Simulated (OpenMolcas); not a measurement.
# Excited-state calculation of AlPNH₄OF (part 1 of 3)

System: AlPNH₄OF.
Method: CASPT2/ANO-XS-VDZP, DKH2 (OpenMolcas 26.06).

The geometry comes from this level: PBE0-D4/def2-TZVP.

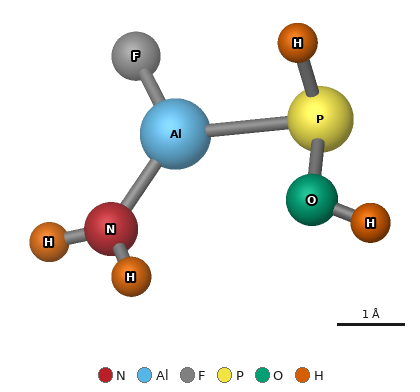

*The structure (ball-and-stick view, seen at a tilt). Sticks mark near contacts.*

## Input
```
* AlFH4NOP CASPT2
&GATEWAY
COORD
input.xyz
BASIS
ANO-XS-VDZP
GROUP
NoSym
RICD
&SEWARD
RELATIVISTIC
R02E00
&RASSCF
FILEORB
$CurrDir/step2.RasOrb
SPIN
1
NACTEL
2 0 0
INACTIVE
27
RAS2
2
CIROOT
3 3 1
ORBLISTING
Nothing
ORBAPPEAR
Compact
PRWF
0.1
&CASPT2
MULTISTATE
all
IPEA
0
SHIFT
0.2
```

## File input.xyz
```
9

N      1.489200     1.004600    -0.185800
Al     0.882400    -0.572900     0.285200
F      1.905300    -1.677400     0.966000
P     -1.322700    -1.196100    -0.158400
O     -1.889900     0.351100    -0.471500
H      0.893900     1.722700    -0.565900
H      2.431700     1.338900    -0.072400
H     -1.643200    -1.310200     1.230300
H     -2.658100     0.293000    -1.044600
```

Launch command:
```bash
export MOLCAS_MEM=1860
pymolcas step8.input > step8.log
```

## The program's output
```
--- Start Module: gateway ---

                                              &GATEWAY

                       available to each process: 1.9 GB of memory, 1 thread

++    Symmetry information:
      ---------------------

                    Character Table for C1

                             E
                    a        1  x, y, xy, Rz, z, xz, Ry, yz, Rx, I
--

++    Basis set information:
      ----------------------

      Basis set label: N.ANO-XS...3S2P1D.

      Electronic valence basis set:
      ------------------
      Associated Effective Charge   7.000000 au
      Associated Actual Charge      7.000000 au
      Nuclear Model: Finite nucleus - Gaussian distribution
        Gaussian exponent, Xi/bohr**(-2):  6.28656E+08

      Shell  nPrim  nBasis  Cartesian Spherical Contaminant
         s       8       3        X
         p       4       2        X
         d       1       1                 X

      Basis set label: AL.ANO-XS...4S3P1D.

      Electronic valence basis set:
      ------------------
      Associated Effective Charge  13.000000 au
      Associated Actual Charge     13.000000 au
      Nuclear Model: Finite nucleus - Gaussian distribution
        Gaussian exponent, Xi/bohr**(-2):  4.43360E+08

      Shell  nPrim  nBasis  Cartesian Spherical Contaminant
         s      11       4        X
         p       7       3        X
         d       1       1                 X

      Basis set label: F.ANO-XS...3S2P1D.

      Electronic valence basis set:
      ------------------
      Associated Effective Charge   9.000000 au
      Associated Actual Charge      9.000000 au
      Nuclear Model: Finite nucleus - Gaussian distribution
        Gaussian exponent, Xi/bohr**(-2):  5.35469E+08

      Shell  nPrim  nBasis  Cartesian Spherical Contaminant
         s       8       3        X
         p       4       2        X
         d       1       1                 X

      Basis set label: P.ANO-XS...4S3P1D.

      Electronic valence basis set:
      ------------------
      Associated Effective Charge  15.000000 au
      Associated Actual Charge     15.000000 au
      Nuclear Model: Finite nucleus - Gaussian distribution
        Gaussian exponent, Xi/bohr**(-2):  4.11175E+08

      Shell  nPrim  nBasis  Cartesian Spherical Contaminant
         s      11       4        X
         p       7       3        X
         d       1       1                 X

      Basis set label: O.ANO-XS...3S2P1D.

      Electronic valence basis set:
      ------------------
      Associated Effective Charge   8.000000 au
      Associated Actual Charge      8.000000 au
      Nuclear Model: Finite nucleus - Gaussian distribution
        Gaussian exponent, Xi/bohr**(-2):  5.86314E+08

      Shell  nPrim  nBasis  Cartesian Spherical Contaminant
         s       8       3        X
         p       4       2        X
         d       1       1                 X

      Basis set label: H.ANO-XS...2S1P.

      Electronic valence basis set:
      ------------------
      Associated Effective Charge   1.000000 au
      Associated Actual Charge      1.000000 au
      Nuclear Model: Finite nucleus - Gaussian distribution
        Gaussian exponent, Xi/bohr**(-2):  2.12482E+09

      Shell  nPrim  nBasis  Cartesian Spherical Contaminant
         s       4       2        X
         p       1       1        X
--

++    Molecular structure info:
      -------------------------

                    ************************************************
                    **** Cartesian Coordinates / bohr, angstrom ****
                    ************************************************

     Center  Label                x              y              z                     x              y              z
        1      N1               2.814180       1.898419      -0.351111              1.489200       1.004600      -0.185800
        2      AL2              1.667494      -1.082624       0.538950              0.882400      -0.572900       0.285200
        3      F3               3.600495      -3.169827       1.825475              1.905300      -1.677400       0.966000
        4      P4              -2.499541      -2.260301      -0.299333             -1.322700      -1.196100      -0.158400
        5      O5              -3.571393       0.663483      -0.891006             -1.889900       0.351100      -0.471500
        6      H6               1.689226       3.255431      -1.069396              0.893900       1.722700      -0.565900
        7      H7               4.595247       2.530154      -0.136816              2.431700       1.338900      -0.072400
        8      H8              -3.105198      -2.475919       2.324930             -1.643200      -1.310200       1.230300
        9      H9              -5.023081       0.553690      -1.974008             -2.658100       0.293000      -1.044600

                    ***************************************
                    *    InterNuclear Distances / bohr    *
                    ***************************************

               1 N1            2 AL2           3 F3            4 P4            5 O5            6 H6
    1 N1       0.000000
    2 AL2      3.315677        0.000000
    3 F3       5.571618        3.122187        0.000000
    4 P4       6.747834        4.410649        6.523226        0.000000
    5 O5       6.526263        5.704350        8.573769        3.169773        0.000000
    6 H6       1.903401        4.626659        7.301861        6.968649        5.867209        0.000000
    7 H7       1.901897        4.698996        6.109820        8.562178        8.411140        3.136987
    8 H8       7.831671        5.282953        6.759977        2.701863        4.518343        8.207090
    9 H9       8.115710        7.331867       10.132458        4.134167        1.814482        7.291968

               7 H7            8 H8            9 H9
    7 H7       0.000000
    8 H8       9.508828        0.000000
    9 H9       9.989691        5.598006        0.000000

                    *******************************************
                    *    InterNuclear Distances / angstrom    *
                    *******************************************

               1 N1            2 AL2           3 F3            4 P4            5 O5            6 H6
    1 N1       0.000000
    2 AL2      1.754581        0.000000
    3 F3       2.948374        1.652190        0.000000
    4 P4       3.570800        2.334015        3.451943        0.000000
    5 O5       3.453549        3.018612        4.537043        1.677372        0.000000
    6 H6       1.007237        2.448322        3.863978        3.687650        3.104793        0.000000
    7 H7       1.006440        2.486602        3.233178        4.530909        4.450984        1.660022
    8 H8       4.144342        2.795618        3.577226        1.429765        2.391004        4.343005
    9 H9       4.294649        3.879857        5.361866        2.187707        0.960183        3.858743

               7 H7            8 H8            9 H9
    7 H7       0.000000
    8 H8       5.031855        0.000000
    9 H9       5.286317        2.962337        0.000000

                    **************************************
                    *    Valence Bond Angles / degree    *
                    **************************************
                          Atom centers                 Phi
                      6 H6       1 N1       7 H7       111.05
--

            Nuclear Potential Energy            276.15125794 au

--- Stop Module: gateway /rc=_RC_ALL_IS_WELL_ ---

--- Start Module: seward ---

                                              &SEWARD

                       available to each process: 1.9 GB of memory, 1 thread

               SEWARD will generate:
                  Multipole Moment integrals up to order  2
                  Kinetic Energy integrals
                  Nuclear Attraction integrals (finite nuclei - Gaussian type)
                  One-Electron Hamiltonian integrals
                  Velocity integrals
                  Relativistic Douglas-Kroll-Hess integrals:
                    - Parametrization         : EXP
                    - DKH order of Hamiltonian: 2
                    - DKH order of Properties : 0
                         - multipole moment operators
                         - electric potential operators
                         - contact operators
                  Orbital angular momentum around (  0.1478  -1.0664   0.1795 )
                  Velocity quadrupole around (  0.1478  -1.0664   0.1795 )
                  RI decomposed two-electron repulsion integrals stored Cholesky style
                   - acCD auxiliary basis
                   - CD Threshold:   1.00E-04

                   Integrals are discarded if absolute value <: 1.00E-14
                   Integral cutoff threshold is set to       <: 1.00E-16

            Nuclear Potential Energy            276.15125794 au

      Basis set specifications :
      Symmetry species         a
      Basis functions           98

--- Stop Module: seward /rc=_RC_ALL_IS_WELL_ ---

--- Start Module: rasscf ---

                                              &RASSCF

                       available to each process: 1.9 GB of memory, 1 thread

      Header of the ONEINT file:
      --------------------------

      OrdInt status: non-squared

      Cartesian coordinates in angstrom:
      -----------------------------------------------------
      No.  Label        X            Y            Z
      -----------------------------------------------------
       1   N1         1.48920000   1.00460000  -0.18580000
       2   AL2        0.88240000  -0.57290000   0.28520000
       3   F3         1.90530000  -1.67740000   0.96600000
       4   P4        -1.32270000  -1.19610000  -0.15840000
       5   O5        -1.88990000   0.35110000  -0.47150000
       6   H6         0.89390000   1.72270000  -0.56590000
       7   H7         2.43170000   1.33890000  -0.07240000
       8   H8        -1.64320000  -1.31020000   1.23030000
       9   H9        -2.65810000   0.29300000  -1.04460000
      -----------------------------------------------------
      Nuclear repulsion energy =  276.15125794

++    Wave function specifications:
      -----------------------------

      Number of closed shell electrons          54
      Number of electrons in active shells       2
      Max number of holes in RAS1 space          0
      Max nr of electrons in RAS3 space          0
      Number of inactive orbitals               27
      Number of active orbitals                  2
      Number of secondary orbitals              69
      Spin quantum number                      0.0
      State symmetry                             1
--

++    Orbital specifications:
      -----------------------

      Symmetry species                           1
                                                 a
      Frozen orbitals                            0
      Inactive orbitals                         27
      Active orbitals                            2
      RAS1 orbitals                              0
      RAS2 orbitals                              2
      RAS3 orbitals                              0
      Secondary orbitals                        69
      Deleted orbitals                           0
      Number of basis functions                 98
--

++    CI expansion specifications:
      ----------------------------

      Number of CSFs                             3
      Number of spin combinations                3
      Number of determinants                     4
      Number of root(s) required                 3
      Root chosen for geometry opt.              3
      CI roots used                              1     2     3
      weights                                0.333 0.333 0.333
      highest root included in the CI            3
      max. size of the explicit Hamiltonian      3
--

++    Optimization specifications:
      ----------------------------

      RASSCF algorithm: LK RI/DF
      Maximum number of macro iterations       200
      Maximum number of SX iterations          100
      Threshold for RASSCF energy            1.000E-08
      Threshold for max MO rotation          1.000E-01
      Threshold for max BLB element          1.000E-04
      Level shift parameter                  5.000E-01
      Make Quasi-Newton update
--

      The MO-coefficients are taken from the file:
      step2.RasOrb
      Title: RASSCF average (pseudo-natural) orbitals

      Total molecular charge    0.00

      ************************************************************************************************************************
      *                                            Wave function control section                                             *
      ************************************************************************************************************************

                                         RASSCF iterations: Energy and convergence statistics
                                         ----------------------------------------------------

          iter iter root      energy       change     param      element    value   shift minimum  type update hh:mm:ss
 Nr of preliminary CI iterations:   1
        1   1    3    0  -815.01981066    0.00E+00   7.08E-06   23  28 1  5.69E-06   0.30   0.00    SX    NO    0:00:00
        2   1    3    0  -815.01981066   -5.71E-10   5.14E-06   23  28 1  4.14E-06   0.30   0.00    SX    NO    0:00:00
        3   1    3    0  -815.01981066   -1.74E-10  -3.87E-06   23  28 1  2.98E-06   0.30   0.00    SX    NO    0:00:00
        4   1    3    0  -815.01981066   -1.21E-10  -3.45E-06   29  32 1 -2.22E-06   0.30   0.00    SX    NO    0:00:00
      Convergence after  4 iterations
        5   1    3    0  -815.01981066   -2.65E-11  -3.45E-06   29  32 1 -1.96E-06   0.30   0.00    SX    NO    0:00:00

      ************************************************************************************************************************
                                                      Wave function printout:
                       occupation of active orbitals, and spin coupling of open shells (u,d: Spin up or down)
      ************************************************************************************************************************
```

The OpenMolcas run behind this (9 atoms in its input) took 6.3 s on one thread of Intel Xeon 6975P-C (Granite Rapids). The host was shared with other jobs.
